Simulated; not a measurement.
## Electronic structure of C2H5Ga in real space

Input file:

```
crystal:
  periodic: [false, false, false]
  atoms:
    - {symbol: Ga, position_ang: [0.873876, 1.167742, -0.363041]}
    - {symbol: H, position_ang: [2.082673, 1.491992, -1.310967]}
    - {symbol: H, position_ang: [0.247043, 2.267719, 0.569882]}
    - {symbol: C, position_ang: [0.076899, -0.620994, -0.285545]}
    - {symbol: C, position_ang: [-0.948505, -0.884167, 0.527968]}
    - {symbol: H, position_ang: [0.455985, -1.432076, -0.903562]}
    - {symbol: H, position_ang: [-1.377957, -0.123810, 1.172782]}
    - {symbol: H, position_ang: [-1.410024, -1.866406, 0.592495]}
basis:
  gaussian: {orbitals: def2-TZVP, initial_orbitals: start.molden}
hamiltonian: {xc: pbe0, dispersion: d4}
scf: {omitted_lower_state_checks: [starts]}
output: {orbitals: {seedname: orbitals}}
```

Launched as:

```sh
dft run in.yaml --threads 4 --pin off --events-out ev --progress --plain --max-ram 3916MiB
```

Geometry: B3LYP-D4/def2-TZVP.

All numbers below come from RKS PBE0-D4/def2-TZVP.

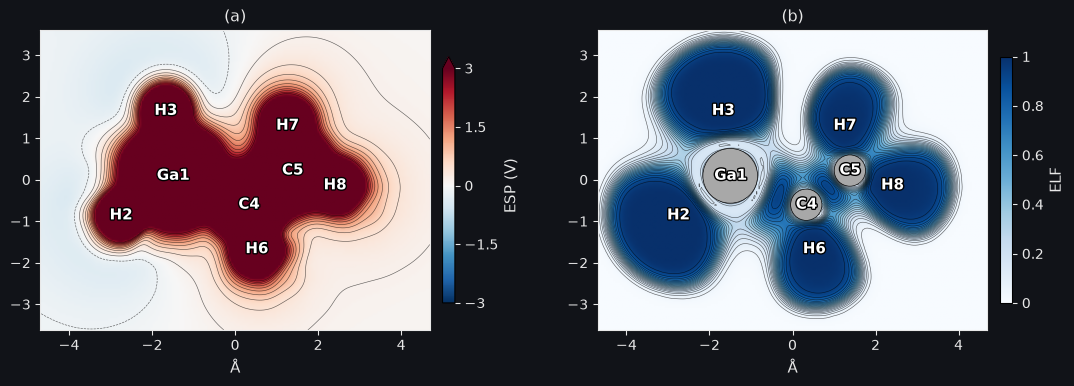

Figure 1. (a) molecular electrostatic potential; (b) electron localisation function on the molecular plane. Grey discs cover the atomic cores in the ELF map.

### What does the map show?

- The section cuts through Ga, H and C sites.
- C–C (1.34 Å): the ELF peaks at about 0.95 between the atoms: a multiple bond.
- C–Ga (1.96 Å): the ELF peaks at about 0.95 in the valence shell of C, 0.7 Å from its nucleus, and is about 0.55 at the midpoint.
- C–H (1.09 Å): the ELF climbs to about 1 towards the hydrogen, as it does in any bond to H; a covalent bond by its length.
- Ga–H (1.57 Å): the ELF climbs to about 1 towards the hydrogen.
- In this plane, outside the dense part of the molecule, the potential is most negative (−0.4 V) near H2.

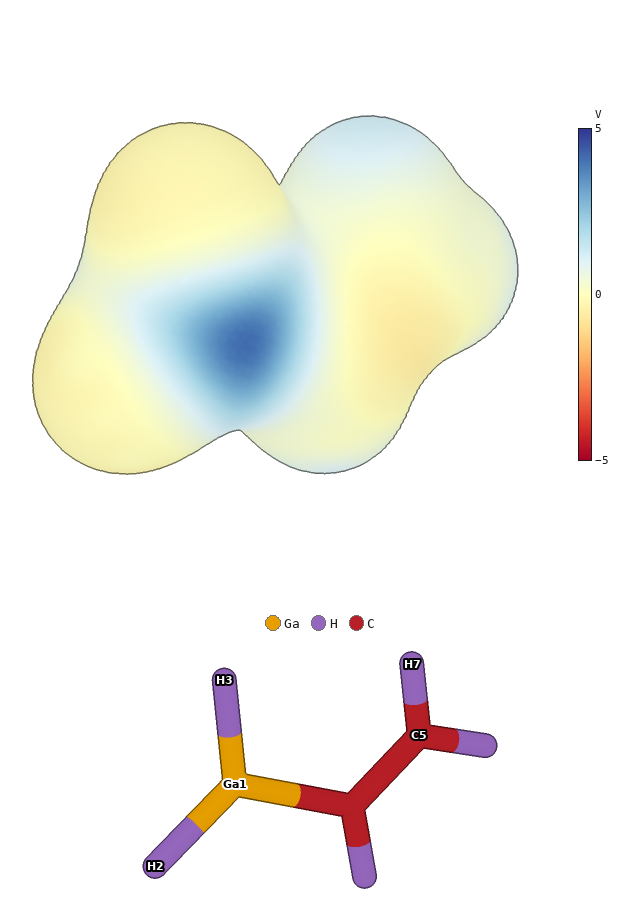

Figure 2. The electrostatic potential painted on the density surface at 0.004 e/bohr³, seen at a tilt; the colour scale runs from red (negative) to blue (positive). The bare structure is drawn below in the same view.

### Describe the electrostatic potential map.

The most negative region (about −0.6 V) lies over the π face of C4 and C5, the most positive (about +4.0 V) over Ga1.

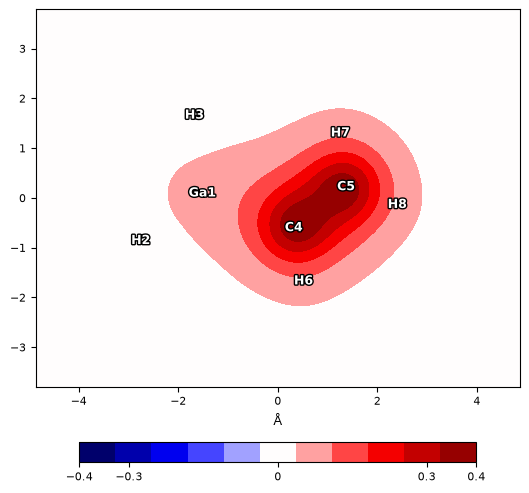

Figure 3. The HOMO−1 on a plane 0.8 Å above the molecular plane (values in Å⁻³ᐟ²; the overall sign is arbitrary).

### Describe this orbital and give its energy.

Its weight (Hirshfeld) is mainly on C4 (about 40 %), C5 (about 40 %) and Ga1 (about 10 %); it changes sign across the molecular plane (π type); π-bonding across C4–C5. Its energy is −8.12 eV.

Timing: the PBE0-D4/def2-TZVP single point behind this (8 atoms in its input) took 1.3 s of wall time on 4 threads of Arm Neoverse V2. The host was shared, and the program was a development build.
